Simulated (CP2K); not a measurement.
# Phenol: bond lengths and angles

Phenol (C₆H₆O), its geometry optimised with PBE in CP2K. Hydrogen atoms carry no label.

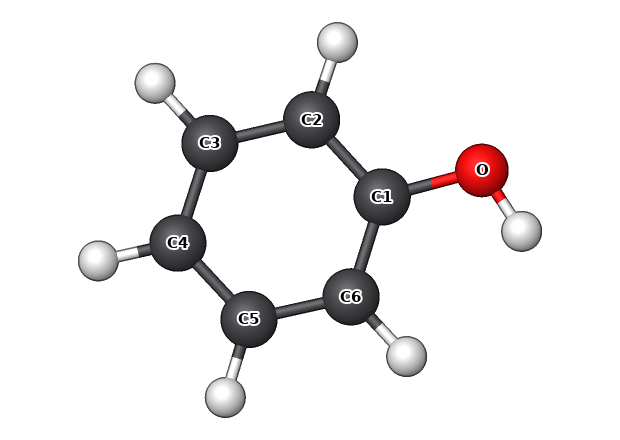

All atoms other than hydrogen lie in one plane, to within 0.01 Å. Among the bonds without hydrogen the shortest is an O–C bond with 1.379 Å, the longest a C–C bond with 1.400 Å. The six bonds of the carbon ring measure 1.396–1.400 Å, between a single bond (about 1.54 Å) and a double bond (about 1.34 Å), as usual in a benzene ring.

| bond | length (Å) |
| --- | --- |
| O–C1 | 1.379 |
| C1–C2 | 1.400 |
| C1–C6 | 1.400 |
| C2–C3 | 1.396 |
| C3–C4 | 1.400 |
| C4–C5 | 1.398 |
| C5–C6 | 1.397 |

```
   angle  degrees
 O–C1–C2    117.6
 O–C1–C6    122.1
C2–C1–C6    120.4
C1–C2–C3    119.3
C2–C3–C4    120.8
C3–C4–C5    119.3
C4–C5–C6    120.4
C1–C6–C5    119.7
```

Run time: 81 s on 4 threads of Arm Neoverse V2, shared host (CP2K, relaxation, PBE, C6H6O, 13 atoms, basis TZV2P-MOLOPT).
